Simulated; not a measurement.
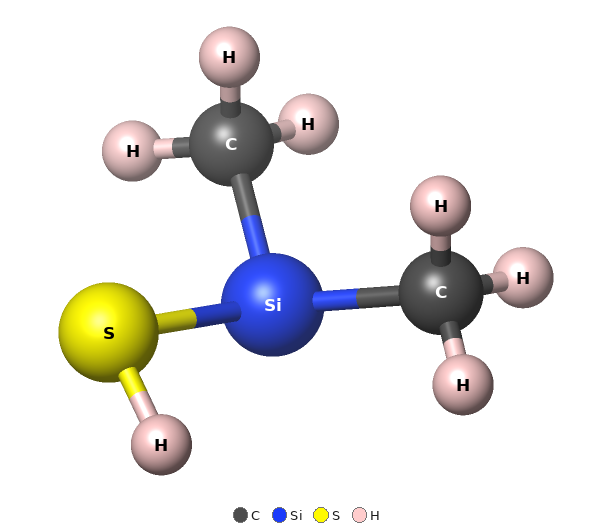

The picture shows the input geometry.

The calculation was set up as follows.

```yaml
crystal:
  periodic: [false, false, false]
  atoms:
    - {symbol: C, position_ang: [-0.003239, 1.519923, -0.793617]}
    - {symbol: Si, position_ang: [0.199091, -0.330992, -0.578789]}
    - {symbol: C, position_ang: [0.690088, -0.770703, 1.179885]}
    - {symbol: S, position_ang: [-1.709668, -1.173074, -1.092274]}
    - {symbol: H, position_ang: [-0.309760, 1.767377, -1.811568]}
    - {symbol: H, position_ang: [-0.757499, 1.907967, -0.101548]}
    - {symbol: H, position_ang: [0.941729, 2.028739, -0.588759]}
    - {symbol: H, position_ang: [0.768812, -1.851224, 1.312901]}
    - {symbol: H, position_ang: [1.658915, -0.326517, 1.422810]}
    - {symbol: H, position_ang: [-0.056073, -0.390068, 1.884365]}
    - {symbol: H, position_ang: [-1.357096, -2.438527, -0.812808]}
basis:
  gaussian: {orbitals: "6-31G*"}
magnetization: {spin_polarized: true, initial_magnetization: 1}
hamiltonian: {xc: {name: revPBE}, dispersion: d3bjatm}
md: {timestep: 2 fs, n_steps: 50, ensemble: nvt_nose_hoover, temperature: 300, initial_velocities: maxwell_boltzmann, seed: 4}
```

It was started with:

```sh
dft run in.yaml --threads 4 --pin off --events-out ev --progress --plain --max-ram 10444MiB
```

What the program printed (its end):

```
mean field -20895.71321064 eV, -767.9032968679 hartree, gradient 2.7e-5 eV, S^2 0.751760; 1 other end points of the search recorded, 0 dependent functions left out
the calculation of the forces begins
reference -20895.71324893 eV, -767.9032982752 hartree; 25, 24 occupied and 57, 58 virtual orbitals, 1062 factors
md step    50: t =   100.00 fs  T =   150.0 K  F+E_penalty+E_count = -20896.34448072 eV  E_kin = 0.174543 eV  conserved = -20896.26703419 eV  (31 SCF iters, 3 dispersion substeps)
Total energy: -20896.34451901 eV, -767.9264970227 hartree
Atom 0 at    -0.000793     1.533241    -0.780248 Å, force     0.887414     2.072160     1.137422 eV/Å
Atom 1 at     0.240731    -0.337215    -0.580448 Å, force    -0.654358     0.062827    -0.260059 eV/Å
Atom 2 at     0.697728    -0.750914     1.218652 Å, force     0.113979     1.538692    -0.089616 eV/Å
Atom 3 at    -1.747271    -1.196519    -1.117067 Å, force     0.137767     1.438803    -0.366721 eV/Å
Atom 4 at    -0.293025     1.943110    -1.738213 Å, force    -0.761264    -0.394359    -0.834884 eV/Å
Atom 5 at    -0.742647     1.896447    -0.007503 Å, force     0.279583    -0.342034    -0.537234 eV/Å
Atom 6 at     0.900311     2.247025    -0.619079 Å, force    -0.579791    -1.473226     0.291966 eV/Å
Atom 7 at     0.681875    -1.821258     1.287966 Å, force     0.250778    -0.985324     0.448899 eV/Å
Atom 8 at     1.741878    -0.338517     1.277600 Å, force    -0.474155    -0.451985     0.456443 eV/Å
Atom 9 at     0.036867    -0.284419     2.009847 Å, force     0.492241    -0.313175    -0.674568 eV/Å
Atom 10 at    -1.520613    -2.420056    -0.691666 Å, force     0.307807    -1.152379     0.428351 eV/Å
Dipole moment:     0.293284     0.082037     0.294550 e Å
```

The run converged.

Timing: the run behind this (11 atoms in its input) took 33 s of wall time on 4 threads of Intel Xeon 6975P-C. The host was shared with other jobs. The program was a development build.
